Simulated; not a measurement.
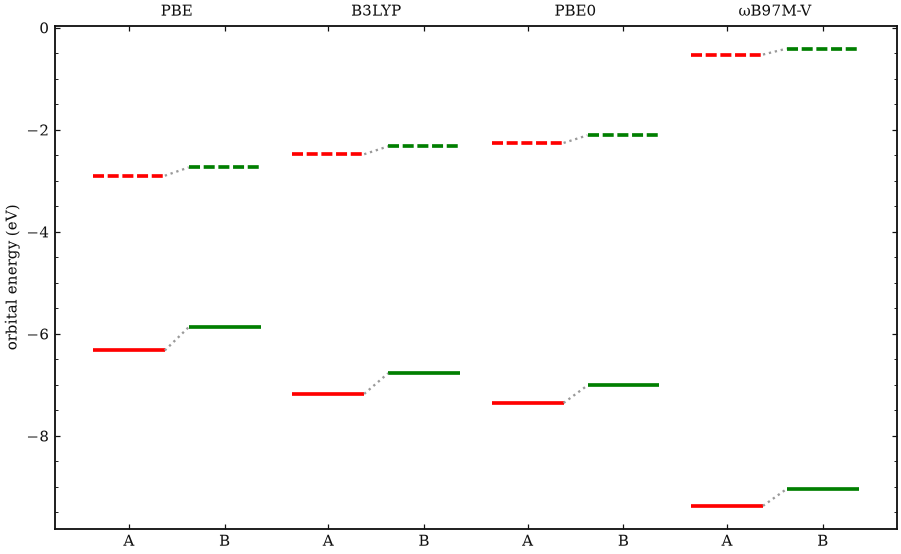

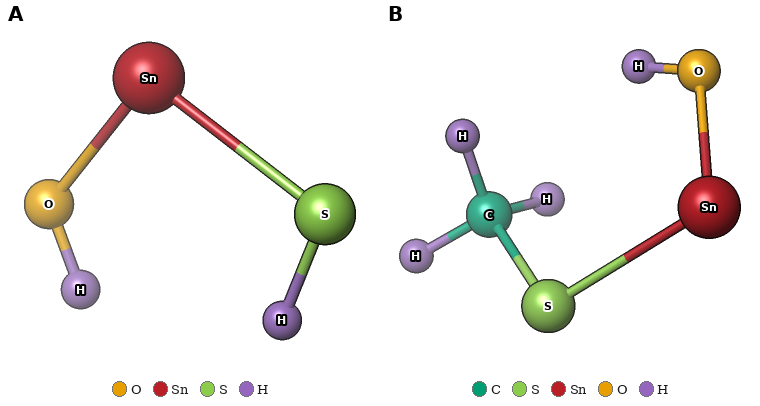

One change: A, SnH₂SO (SMILES [OH][Sn][SH]), becomes B, CH₄OSSn (SMILES C[S][Sn][OH]). H on S is replaced by CH₃. HOMO (solid) and LUMO (dashed) computed in def2-TZVPP at PBE0-D4/def2-TZVP geometries, both minima by their frequencies, gas phase.

What does the change do to HOMO and LUMO?

PBE: the HOMO rises by 0.46 eV, the LUMO rises by 0.16 eV, and the separation goes from 3.42 to 3.13 eV. B3LYP: the HOMO rises by 0.41 eV, the LUMO rises by 0.15 eV, and the separation goes from 4.70 to 4.45 eV. PBE0: the HOMO rises by 0.34 eV, the LUMO rises by 0.15 eV, and the separation goes from 5.10 to 4.90 eV. ωB97M-V: the HOMO rises by 0.34 eV, the LUMO rises by 0.12 eV, and the separation goes from 8.85 to 8.63 eV.

Do the functionals agree on the effect?

They agree on the direction for both levels; the HOMO shift lies between 0.34 and 0.46 eV and the LUMO shift between 0.12 and 0.16 eV, while the separations themselves differ by up to 5.5 eV between functionals.

Known limits of this run: core potentials past krypton; spin-orbit coupling is left out, and with Sn it can shift these values; one conformer of each flexible molecule.
